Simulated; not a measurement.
System: a free Fm atom, configuration [Rn] 5f12 7s2 (high spin). It is put inside a hard spherical wall of varying radius. Method: scalar-relativistic Kohn-Sham, PBE, spin-polarised, spherical densities, point nucleus; computed with the in-house radial solver. Wanted, and plotted below: the pressure on the wall (left axis) and the energy above the free species (right axis).

The pressure grows from 0.0036 GPa at 12 bohr through 5.5 GPa at 6 bohr to 270000 GPa at 1.5 bohr, and the energy above the free species from 0.00575 eV through 2.33 eV to 2412 eV. The pressure is −dE/dV with V = 4πR³/3.

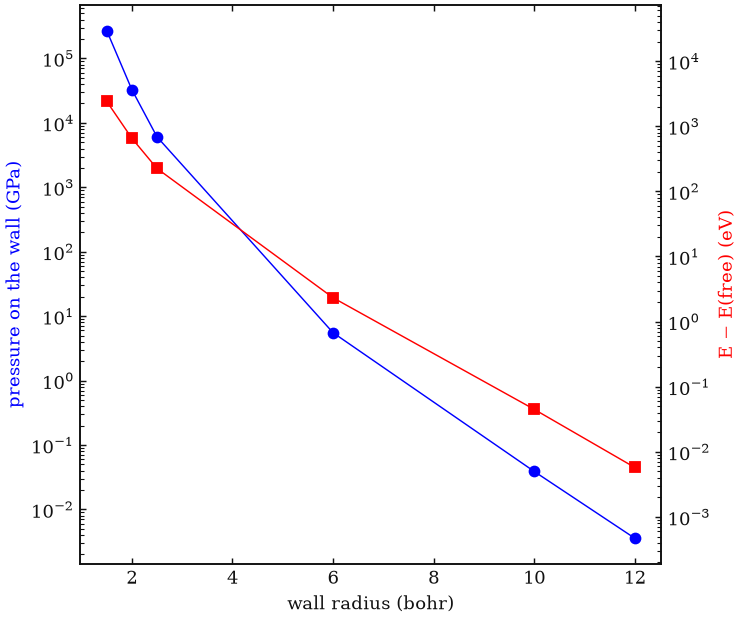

Timing: 7 timed runs behind this took 0.45 to 0.58 s of wall time each (median 0.51 s), on one thread (processor not recorded).
